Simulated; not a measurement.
Zn₂AsP₃

```cif
data_structure
_symmetry_space_group_name_H-M 'P 1'
_symmetry_Int_Tables_number 1
_cell_length_a 3.7147
_cell_length_b 7.4902
_cell_length_c 8.2032
_cell_angle_alpha 90.149
_cell_angle_beta 89.445
_cell_angle_gamma 115.466
_cell_volume 206.06
loop_
_atom_site_label
_atom_site_type_symbol
_atom_site_fract_x
_atom_site_fract_y
_atom_site_fract_z
_atom_site_occupancy
Zn1 Zn 0.27133 0.28224 0.85603 1
Zn2 Zn 0.75591 0.18860 0.17012 1
As1 As 0.96055 0.97809 0.50168 1
P1 P 0.42724 0.39423 0.31124 1
P2 P 0.74113 0.20301 0.67626 1
P3 P 0.87752 0.94350 0.98492 1
Zn3 Zn 0.27130 0.78225 0.85604 1
Zn4 Zn 0.75592 0.68859 0.17009 1
As2 As 0.96055 0.47811 0.50169 1
P4 P 0.42723 0.89421 0.31123 1
P5 P 0.74110 0.70302 0.67627 1
P6 P 0.87756 0.44349 0.98491 1
```

Space group P1; a cell that goes back to a database of computed crystals (as listed there, or changed since), not necessarily the ambient phase; started from the Sn2GeTe3-164 prototype, which need not be the ambient phase; changed on purpose from its base cell (shaken).

Computed with DFT, PBEsol, plane waves, PAW.

Core electrons are frozen (PAW), and the valence fields are smoothed inside the atomic spheres.

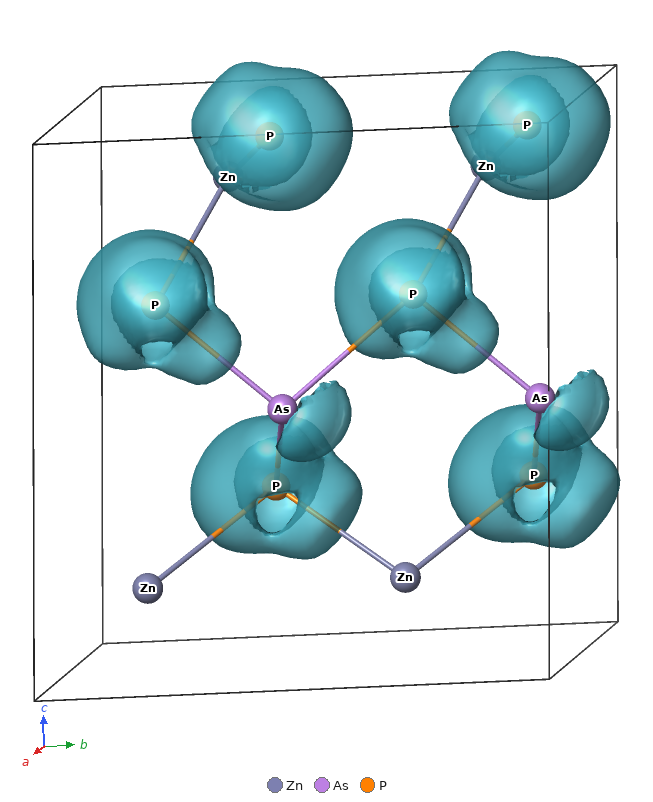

Figure 1. Isosurface of the ELF at 0.7 (cyan), seen slightly off an axis. Only the valence region is drawn (cores and ρ < 0.01 e/Å³ removed). Sticks mark near contacts.

### Where are the electrons localised?

At this value the surface marks out four regions on P in which the atom's valence shell and bonds are merged, two lobes on As, pointing away from the bonds (lone pairs) and two regions wrapped around P (the valence shell of each), counted in one cell of 12 atoms. Regions shared between cells count once. Along the contacts the grid gives the following. Zn–P (2.31 Å): the ELF peaks at about 0.90 in the valence shell of P, 0.8 Å from its nucleus, and is about 0.65 at the midpoint. As–P (2.35 Å): the ELF peaks at about 0.85 between the atoms: localised, covalent bonding.

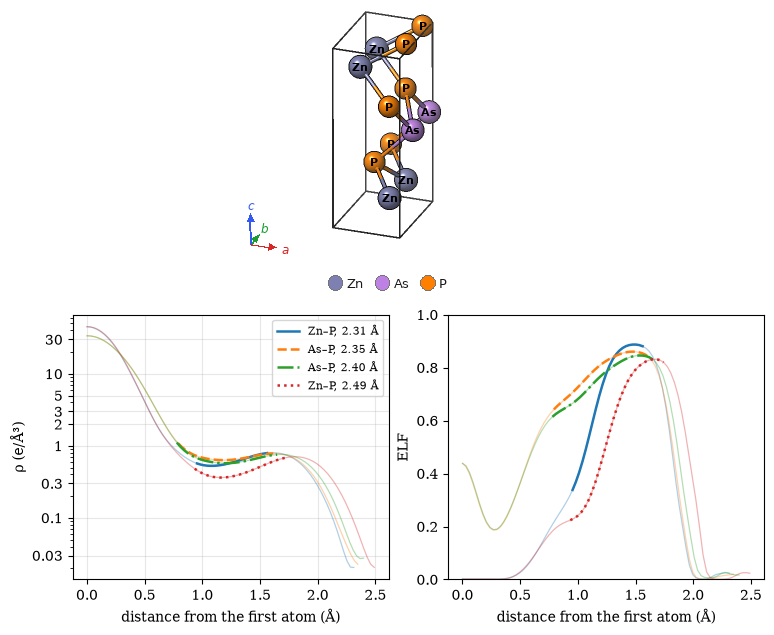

Figure 2. Valence charge density (pseudo) and electron localisation function along straight lines between neighbouring atoms. Thin, pale parts lie inside the atomic spheres. The structure is drawn too.

### Compare the contacts.

Zn–P (2.31 Å): the density is about 0.54 e/Å³ at the midpoint; the ELF peaks at about 0.90 in the valence shell of P, 0.8 Å from its nucleus, and is about 0.65 at the midpoint.
As–P (2.35 Å): ρ at the midpoint is about 0.63 e/Å³; the ELF peaks at about 0.85 between the atoms; localised, covalent bonding.
As–P (2.40 Å): ρ at the midpoint is about 0.57 e/Å³; the ELF peaks at about 0.85 between the atoms.
Zn–P (2.49 Å): ρ is about 0.37 e/Å³ halfway; the ELF peaks at about 0.85 in the valence shell of P, 0.8 Å from its nucleus, and is about 0.50 at the midpoint.

Run time: the PBEsol relaxation behind this (12 atoms in its input) took 2.6 min on one NVIDIA H100 GPU, with 2 threads of AMD EPYC 7R13 (Zen 3). The host was shared with other jobs. The program was a development build.
